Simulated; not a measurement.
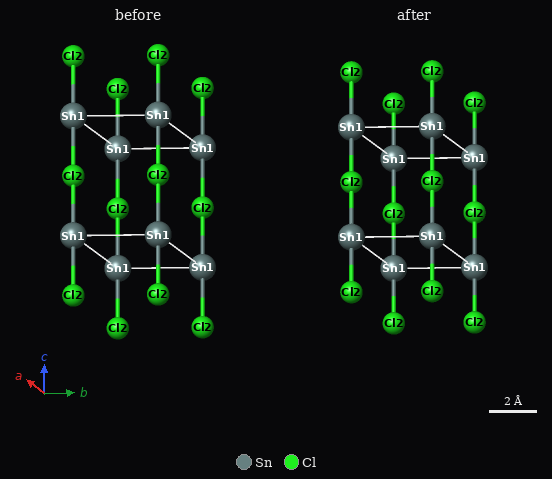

The structure of crystalline SnCl (a generated structure, set up in P6/mmm) (coarse preliminary run) before (left) and after (right) a relaxation, at one scale.

The picture is a ball-and-stick view of the cell of the calculation, seen from a free direction.

These are results of DFT PBE, scalar-relativistic, plane waves, PAW, not measurements. (plane-wave cutoff 420 eV; k-point mesh 6 × 6 × 4; occupations gaussian; smearing width 0.1 eV; no spin polarisation; cell and atoms relaxed; force threshold 0.04 eV/Å; at most 70 steps)

Q: Describe what moved and what it gained.

A: Over 4 accepted moves (5 points after the start) the energy falls by 0.274 eV per cell of the calculation. All forces vanish by symmetry, so only the cell relaxes. The pressure goes from −5.14 to −0.05 GPa. At 1 point the geometry stayed and the basis and grid were re-selected for the new cell (energy shift of 0.9 meV per cell of the calculation at most each time). The atoms keep their places relative to the cell (all moves are under 0.005 Å). The drawn cell changes as follows: a = b 3.656 → 3.483 Å (−4.7 %), c 5.783 → 5.312 Å (−8.1 %); the volume changes by −16.6 %. Some distances before and after: Sn1–Cl2 2.891 → 2.656 Å. The space group stays P6/mmm (No. 191).

The PBE cell relaxation behind this (2 atoms in its input) took 9.8 s of wall time on one thread of Intel Xeon Platinum 8259CL (Skylake/Cascade Lake), with a peak memory of 0.38 GiB. Launch command: `dft run input.yaml --threads 1 --pin off --max-ram 2560MiB --backend cpu --events-out ev --progress --plain --runs-dir out`. The host was shared, so the time is rough. The program was a development build.
